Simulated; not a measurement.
# The network of 50SiO₂–25Al₂O₃–25CaO (mol %) glass

A 50SiO₂–25Al₂O₃–25CaO (mol %) glass at 2.57 g/cm³. The cell comes from a melt at 4500 K, run with the pair potential of Pedone and co-workers (2006) and cooled to 300 K at 10 K/ps. After that cell and atoms were relaxed with RPBE, which took the density from 2.71 to 2.57 g/cm³.

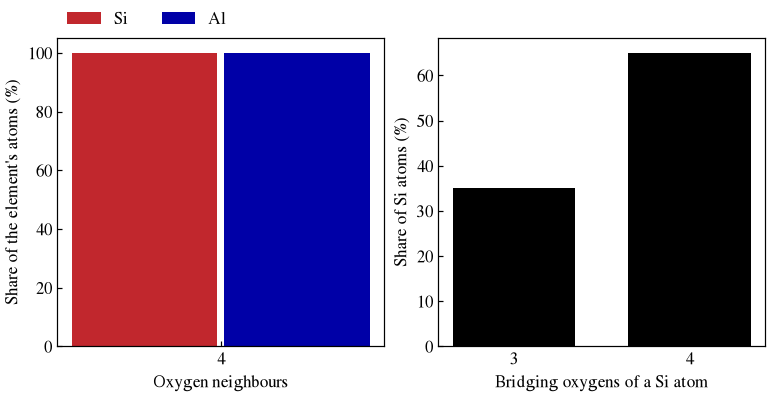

All 20 Si atoms have four oxygen neighbours. All 20 Al atoms have four oxygen neighbours. Bonds to Ca aren't counted here. An oxygen bridges where it is bound to two or more Si or Al atoms: 73 of the 80 oxygens do, 7 hang on one such atom. On average a Si atom has 3.65 bridging oxygens. Neighbouring units (each a Si or Al atom with its oxygens) share one corner each, never an edge.

Unless a measurement is named, the values are calculated.

Cost of the run (cell relaxation, RPBE, CaAl2Si2O8, 130 atoms, k-mesh 1×1×1, cutoff 420 eV): 14 min of wall time on 4 threads of Arm Neoverse N1, shared host.
